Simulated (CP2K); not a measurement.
# C2H7B (BMe2H), step by step

Aim: a structure relaxation (singlet C2H7B, PM6), then energy and forces (triplet C2H7B, PM6), then a geometry optimisation (triplet C2H7B, PM6), then energy and forces (singlet C2H7B, PM6) of C2H7B and its partners. 

Program for the calculation: CP2K 2026.2.

## 1. The system as given

The species is C2H7B (10 atoms), typed as a singlet with charge 0. As SMILES, `[H]B(C)C`. The shape comes from GFN2-xTB, which is rough for such elements, and wasn't checked as a minimum. The run starts from this shape.

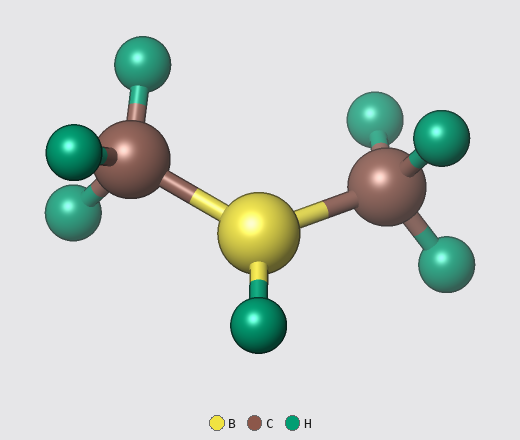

Viewed from a chosen angle; boron yellow, carbon brown, hydrogen teal.

## 2. A structure relaxation at PM6 (run 1)

job.inp reads:

```
&FORCE_EVAL
  METHOD QUICKSTEP
  &DFT
    ! Quickstep
    &QS
      METHOD PM6
      EPS_DEFAULT 1.0E-10
      &SE
        &COULOMB
          CUTOFF [angstrom] 50
          RC_RANGE [angstrom] 0
        &END COULOMB
        &EXCHANGE
          CUTOFF [angstrom] 50
          RC_RANGE [angstrom] 0
        &END EXCHANGE
      &END SE
    &END QS
    ! no periodic images
    &POISSON
      PERIODIC NONE
      POISSON_SOLVER ANALYTIC
    &END POISSON
    &SCF
      SCF_GUESS ATOMIC
      EPS_SCF 1.0E-07
      MAX_SCF 150
      ADDED_MOS 2
      &DIAGONALIZATION
        ALGORITHM STANDARD
      &END DIAGONALIZATION
      &MIXING
        METHOD DIRECT_P_MIXING
        ALPHA 0.4
      &END MIXING
    &END SCF
    ! extra output
    &PRINT
      &MOMENTS
        PERIODIC F
        REFERENCE COM
        MAX_MOMENT 1
      &END MOMENTS
      &MULLIKEN OFF
      &END MULLIKEN
      &HIRSHFELD OFF
      &END HIRSHFELD
    &END PRINT
  &END DFT
  ! structure
  &SUBSYS
    ! box in angstrom
    &CELL
      ABC 11.7 11.2 10.1
      PERIODIC NONE
    &END CELL
    &COORD
      B      5.663640     4.994100     5.019570
      C      7.233920     4.961750     5.060580
      H      7.541720     4.730860     6.081910
      H      7.708090     5.903710     4.795310
      H      7.660170     4.176760     4.439170
      C      4.871270     6.350940     5.025980
      H      4.495090     6.534000     4.018090
      H      5.466780     7.217120     5.304000
      H      3.991910     6.320990     5.666740
      H      5.067610     3.982880     4.988050
    &END COORD
  &END SUBSYS
&END FORCE_EVAL

&MOTION
  &GEO_OPT
    OPTIMIZER BFGS
    MAX_ITER 100
    MAX_FORCE 4.5E-04
    RMS_FORCE 3.0E-04
  &END GEO_OPT
  &PRINT
    &TRAJECTORY
      &EACH
        GEO_OPT 1
      &END EACH
    &END TRAJECTORY
    &FORCES ON
      &EACH
        GEO_OPT 1
      &END EACH
    &END FORCES
    &RESTART OFF
    &END RESTART
    &RESTART_HISTORY OFF
    &END RESTART_HISTORY
  &END PRINT
&END MOTION

&GLOBAL
  PROJECT job
  RUN_TYPE GEO_OPT
  PRINT_LEVEL LOW
&END GLOBAL
```

Launch:

```sh
$ OMP_NUM_THREADS=1 cp2k.psmp -i job.inp -o job.out
```

Output:

```text
CP2K| version string:                                       CP2K version 2026.2
 CP2K| Input file name                                                   job.inp

[... 115 lines left out ...]
 SE_DIPOLE| Moment [Debye]         -0.10926686      -0.20425985      -0.02532689
[... 211 lines left out ...]
 SE_DIPOLE| Moment [a.u.]          -0.02717348      -0.05347373      -0.00886017
[... 179 lines left out ...]
 OPT| Convergence limit for maximum gradient                        0.0004500000
[... 197 lines left out ...]
 SE_DIPOLE| Dipole type                                             non-periodic
[... 163 lines left out ...]
 SE_DIPOLE| Derivative [a.u.]       0.00000000       0.00000000       0.00000000
[... 29 lines left out ...]
 -------------------------------------------------------------------------------
```

It took 0.44 s on 1 thread of Arm Neoverse V1, shared host.

Steps, from the record of the run:

| step | energy from the first frame kept (eV) | largest force (eV/Å) |
| --- | --- | --- |
| 1 | 0.0000 | 0.1141 |
| 2 | -0.0028 | 0.0671 |
| 3 | -0.0036 | 0.0301 |
| 4 | -0.0038 | 0.0169 |
| 5 | -0.0039 | 0.0141 |
| 6 | -0.0040 | 0.0195 |
| 7 | -0.0040 | 0.0192 |
| 8 | -0.0041 | 0.0096 |
| 9 | -0.0041 | 0.0024 |
| 10 | -0.0041 | 0.0024 |

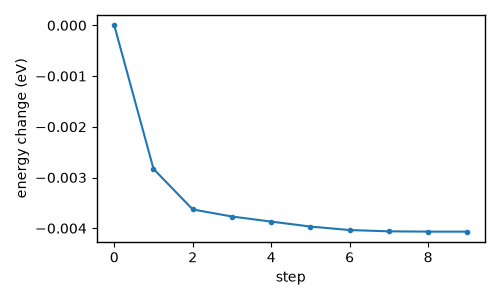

Energy along the run.

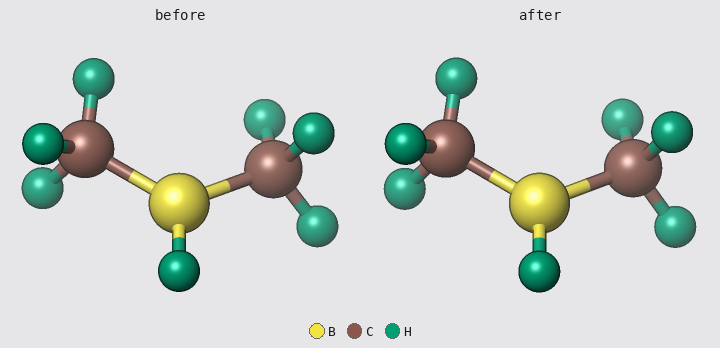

Before and after, at one scale.

After the run. Bond lengths: B1–C2 1.569 Å, B1–C6 1.569 Å, C2–H3 1.095 Å, C2–H4 1.089 Å, C2–H5 1.090 Å, C6–H7 1.095 Å, C6–H8 1.088 Å, C6–H9 1.090 Å, B1–H10 1.184 Å. Some angles: C2–B1–C6 120.5°, B1–C2–H3 106.9°, B1–C2–H4 113.3°, B1–C2–H5 110.9°, C2–B1–H10 119.8°, C6–B1–H10 119.7°, B1–C6–H7 107.1°, B1–C6–H8 113.4°, B1–C6–H9 110.6°, H3–C2–H4 108.4°.

## 3. The triplet: energy and gradient at PM6 (run 2)

qs.inp reads:

```
&GLOBAL
  PROJECT_NAME qs
  RUN_TYPE ENERGY_FORCE
  PRINT_LEVEL MEDIUM
&END GLOBAL
&FORCE_EVAL
  METHOD QUICKSTEP
  &DFT
    CHARGE 0
    MULTIPLICITY 3
    UNRESTRICTED_KOHN_SHAM T
    ! Quickstep
    &QS
      METHOD PM6
      EPS_DEFAULT 1.0E-10
      &SE
        &COULOMB
          CUTOFF [angstrom] 50
          RC_RANGE [angstrom] 0
        &END COULOMB
        &EXCHANGE
          CUTOFF [angstrom] 50
          RC_RANGE [angstrom] 0
        &END EXCHANGE
      &END SE
    &END QS
    &POISSON
      PERIODIC NONE
      POISSON_SOLVER ANALYTIC
    &END POISSON
    &SCF
      SCF_GUESS ATOMIC
      EPS_SCF 1.0E-07
      MAX_SCF 150
      &DIAGONALIZATION
        ALGORITHM STANDARD
      &END DIAGONALIZATION
      &MIXING
        METHOD DIRECT_P_MIXING
        ALPHA 0.4
      &END MIXING
    &END SCF
    ! extra output
    &PRINT
      &MOMENTS
        PERIODIC F
        REFERENCE COM
        MAX_MOMENT 1
      &END MOMENTS
      &MO ON
        ENERGIES T
        OCCUPATION_NUMBERS T
        NDIGITS 6
        &EACH
          QS_SCF 0
        &END EACH
        ADD_LAST NUMERIC
      &END MO
      &HIRSHFELD OFF
      &END HIRSHFELD
    &END PRINT
  &END DFT
  ! atoms, cell and kinds
  &SUBSYS
    ! box in angstrom
    &CELL
      ABC [angstrom] 11.7 11.2 10.1
      PERIODIC NONE
    &END CELL
    &COORD
      B      5.664722     5.004390     5.020739
      C      7.232546     4.985282     5.066092
      H      7.518938     4.758215     6.098129
      H      7.683323     5.935833     4.786125
      H      7.630399     4.197662     4.426038
      C      4.885176     6.365712     5.022056
      H      4.524599     6.531197     4.001871
      H      5.499206     7.216138     5.312844
      H      4.016677     6.309960     5.679043
      H      5.064354     3.983861     4.987373
    &END COORD
  &END SUBSYS
  ! extra output
  &PRINT
    &FORCES ON
    &END FORCES
  &END PRINT
&END FORCE_EVAL
```

Launch:

```sh
$ OMP_NUM_THREADS=1 cp2k.psmp qs.inp > qs.out
```

Output:

```text
CP2K| version string:                                       CP2K version 2026.2
 CP2K| Input file name                                                    qs.inp

[... 226 lines left out ...]
  *** SCF run converged in    65 steps ***
[... 9 lines left out ...]
  Heat of formation [kcal/mol]:                               128.17565132976725
[... 34 lines left out ...]
 SE_DIPOLE| Moment [a.u.]          -0.02946339      -0.05181612      -0.00645413
[... 1 line left out ...]
 SE_DIPOLE| Derivative [a.u.]       0.00000000       0.00000000       0.00000000
[... 43 lines left out ...]
 -------------------------------------------------------------------------------
```

Wall time 0.38 s (1 thread of Arm Neoverse V1, shared host).

## 4. The triplet: a structure relaxation at PM6 (run 3)

calc.inp reads:

```
&GLOBAL
  PROJECT_NAME calc
  RUN_TYPE GEO_OPT
  PRINT_LEVEL LOW
&END GLOBAL
&FORCE_EVAL
  METHOD Quickstep
  &DFT
    CHARGE 0
    MULTIPLICITY 3
    UNRESTRICTED_KOHN_SHAM T
    &QS
      METHOD PM6
      EPS_DEFAULT 1.0E-10
      &SE
        &COULOMB
          CUTOFF [angstrom] 50
          RC_RANGE [angstrom] 0
        &END COULOMB
        &EXCHANGE
          CUTOFF [angstrom] 50
          RC_RANGE [angstrom] 0
        &END EXCHANGE
      &END SE
    &END QS
    ! isolated system
    &POISSON
      PERIODIC NONE
      POISSON_SOLVER ANALYTIC
    &END POISSON
    ! SCF settings
    &SCF
      SCF_GUESS ATOMIC
      EPS_SCF 1.0E-07
      MAX_SCF 150
      &DIAGONALIZATION
        ALGORITHM STANDARD
      &END DIAGONALIZATION
      &MIXING
        METHOD DIRECT_P_MIXING
        ALPHA 0.4
      &END MIXING
    &END SCF
    &PRINT
      &MOMENTS
        PERIODIC F
        REFERENCE COM
        MAX_MOMENT 1
      &END MOMENTS
      &MULLIKEN OFF
      &END MULLIKEN
      &HIRSHFELD OFF
      &END HIRSHFELD
    &END PRINT
  &END DFT
  &SUBSYS
    ! vacuum box
    &CELL
      ABC [angstrom] 11.7 11.2 10.1
      PERIODIC NONE
    &END CELL
    &COORD
      B      5.664722     5.004390     5.020739
      C      7.232546     4.985282     5.066092
      H      7.518938     4.758215     6.098129
      H      7.683323     5.935833     4.786125
      H      7.630399     4.197662     4.426038
      C      4.885176     6.365712     5.022056
      H      4.524599     6.531197     4.001871
      H      5.499206     7.216138     5.312844
      H      4.016677     6.309960     5.679043
      H      5.064354     3.983861     4.987373
    &END COORD
  &END SUBSYS
&END FORCE_EVAL
! ionic moves
&MOTION
  &GEO_OPT
    OPTIMIZER BFGS
    MAX_ITER 100
    MAX_FORCE 4.5E-04
    RMS_FORCE 3.0E-04
  &END GEO_OPT
  ! extra output
  &PRINT
    &TRAJECTORY
      &EACH
        GEO_OPT 1
      &END EACH
    &END TRAJECTORY
    &FORCES ON
      &EACH
        GEO_OPT 1
      &END EACH
    &END FORCES
    &RESTART OFF
    &END RESTART
    &RESTART_HISTORY OFF
    &END RESTART_HISTORY
  &END PRINT
&END MOTION
```

Launch:

```sh
$ OMP_NUM_THREADS=1 cp2k.psmp -i calc.inp > calc.out 2>&1
```

Output:

```text
CP2K| version string:                                       CP2K version 2026.2
 CP2K| Input file name                                                  calc.inp

[... 240 lines left out ...]
 SE_DIPOLE| Dipole type                                             non-periodic
[... 729 lines left out ...]
 OPT| Maximum gradient is converged                                           NO
[... 630 lines left out ...]
 OPT| Convergence limit for maximum step size                       0.0030000000
[... 600 lines left out ...]
  Total energy [eV]:                                         -392.23987565642307
[... 567 lines left out ...]
 SE_DIPOLE| Derivative [a.u.]       0.00000000       0.00000000       0.00000000
[... 29 lines left out ...]
 -------------------------------------------------------------------------------
```

Run time: 2.6 s. Hardware: 1 thread of Arm Neoverse V1, shared host.

Step by step:

```
step  energy from the first frame kept (eV)  largest force (eV/Å)
   1                                 0.0000                2.1552
   3                                -0.6000                1.3921
   5                                -0.9580                1.1112
   7                                -1.1171                0.5426
   9                                -1.3342                1.9430
  11                                -1.6290                0.8198
  13                                -1.6729                0.4492
  15                                -1.6960                0.1872
  17                                -1.7395                0.3991
  19                                -1.7807                0.1899
  21                                -1.7902                0.0971
  23                                -1.7948                0.0939
  25                                -1.7963                0.0248
  27                                -1.7968                0.0213
  29                                -1.7979                0.0666
  31                                -1.8001                0.1254
  33                                -1.8025                0.0477
  35                                -1.8031                0.0386
  37                                -1.8032                0.0107
  39                                -1.8032                0.0093
```

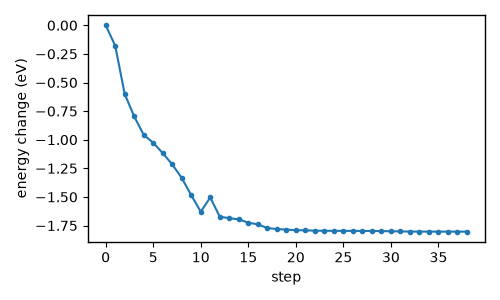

Energy along the run.

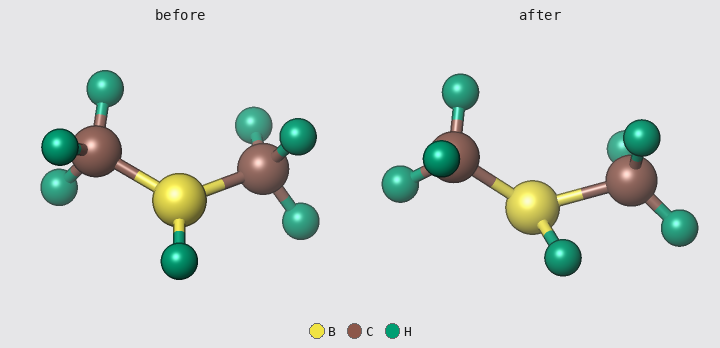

Before and after, at one scale.

After the run. Bond lengths: B1–C2 1.647 Å, B1–C6 1.559 Å, C2–H3 1.084 Å, C2–H4 1.108 Å, C2–H5 1.084 Å, C6–H7 1.094 Å, C6–H8 1.092 Å, C6–H9 1.088 Å, B1–H10 1.268 Å. Some angles: C2–B1–C6 128.2°, B1–C2–H3 112.2°, B1–C2–H4 87.7°, B1–C2–H5 119.7°, C2–B1–H10 74.9°, C6–B1–H10 116.9°, B1–C6–H7 107.1°, B1–C6–H8 109.3°, B1–C6–H9 113.9°, H3–C2–H4 113.7°.

## 5. Energy and forces at PM6 (run 4)

job.inp reads:

```
&GLOBAL
  PROJECT_NAME job
  RUN_TYPE ENERGY_FORCE
  PRINT_LEVEL MEDIUM
&END GLOBAL

&FORCE_EVAL
  METHOD Quickstep
  &DFT
    ! Quickstep
    &QS
      METHOD PM6
      EPS_DEFAULT 1.0E-10
      &SE
        &COULOMB
          CUTOFF [angstrom] 50
          RC_RANGE [angstrom] 0
        &END COULOMB
        &EXCHANGE
          CUTOFF [angstrom] 50
          RC_RANGE [angstrom] 0
        &END EXCHANGE
      &END SE
    &END QS
    ! isolated system
    &POISSON
      PERIODIC NONE
      POISSON_SOLVER ANALYTIC
    &END POISSON
    ! SCF settings
    &SCF
      SCF_GUESS ATOMIC
      EPS_SCF 1.0E-07
      MAX_SCF 150
      ADDED_MOS 2
      &DIAGONALIZATION
        ALGORITHM STANDARD
      &END DIAGONALIZATION
      &MIXING
        METHOD DIRECT_P_MIXING
        ALPHA 0.4
      &END MIXING
    &END SCF
    ! extra output
    &PRINT
      &MOMENTS
        PERIODIC F
        REFERENCE COM
        MAX_MOMENT 1
      &END MOMENTS
      &MO ON
        ENERGIES T
        OCCUPATION_NUMBERS T
        NDIGITS 6
        &EACH
          QS_SCF 0
        &END EACH
        ADD_LAST NUMERIC
      &END MO
      &HIRSHFELD OFF
      &END HIRSHFELD
    &END PRINT
  &END DFT
  ! structure
  &SUBSYS
    ! box in angstrom
    &CELL
      ABC 11.6 11.4 10
      PERIODIC NONE
    &END CELL
    &COORD
      B      5.665244     5.470431     4.261684
      C      7.071902     4.942966     4.936586
      H      7.062064     5.022057     6.017666
      H      7.579132     5.789833     4.433190
      H      7.509434     4.008657     4.603722
      C      4.663934     6.526536     4.820364
      H      4.041692     6.854793     3.982334
      H      5.219578     7.391343     5.189670
      H      4.020868     6.148464     5.612782
      H      5.451120     4.258672     4.567656
    &END COORD
  &END SUBSYS
  ! extra output
  &PRINT
    &FORCES ON
    &END FORCES
  &END PRINT
&END FORCE_EVAL
```

Launch:

```sh
$ OMP_NUM_THREADS=1 cp2k.psmp job.inp > job.out
```

Output:

```text
CP2K| version string:                                       CP2K version 2026.2
 CP2K| Input file name                                                   job.inp

[... 184 lines left out ...]
  Total energy [eV]:                                         -392.74786235792351
[... 27 lines left out ...]
 SE_DIPOLE| Moment [a.u.]           0.08308748      -0.37468314       0.25150385
[... 42 lines left out ...]
 dbcsr_finalize                     428 10.9    0.001    0.001    0.004    0.004
[... 2 lines left out ...]
 -------------------------------------------------------------------------------
```

It took 0.28 s on 1 thread of Arm Neoverse V1, shared host.

## 6. What came out

```
                                                              quantity           value
                                   run 1, PM6: total energy at the end    -14.53519 Eh
                                             run 1, PM6: dipole moment          0.17 D
                                         run 1, PM6: heat of formation   -7.7 kcal/mol
                                          triplet, run 2: total energy    -14.31869 Eh
                                         triplet, run 2: dipole moment          0.15 D
                    triplet, run 2: HOMO energy (highest over α and β)        -4.94 eV
                                     triplet, run 2: heat of formation  128.2 kcal/mol
                              triplet, run 2: largest force on an atom      6.861 eV/Å
                               triplet, run 3: total energy at the end    -14.41458 Eh
                                         triplet, run 3: dipole moment          1.60 D
                                     triplet, run 3: heat of formation   68.0 kcal/mol
                                              run 4, PM6: total energy    -14.43322 Eh
                                             run 4, PM6: dipole moment          1.17 D
                                               run 4, PM6: HOMO energy        -7.99 eV
                                               run 4, PM6: LUMO energy        -0.70 eV
                                             run 4, PM6: HOMO–LUMO gap         7.29 eV
                                         run 4, PM6: heat of formation   56.3 kcal/mol
                                  run 4, PM6: largest force on an atom      7.069 eV/Å
adiabatic energy of the triplet above the singlet (no zero-point term)        3.282 eV
```

In words: The adiabatic energy of the triplet above the singlet (no zero-point term) is 3.28 eV (317 kJ/mol). The largest force (run 4, PM6) is 7.07 eV/Å: the shape isn't a stationary point for this species at this level. The optimisation (run 1, PM6) took 9 steps. Mulliken charges (triplet, run 2) run from -0.65 on C6 to +0.25 on B1. The optimisation (triplet, run 3) took 38 steps. Mulliken charges (run 4, PM6) run from -0.69 on C2 to +0.18 on H9.
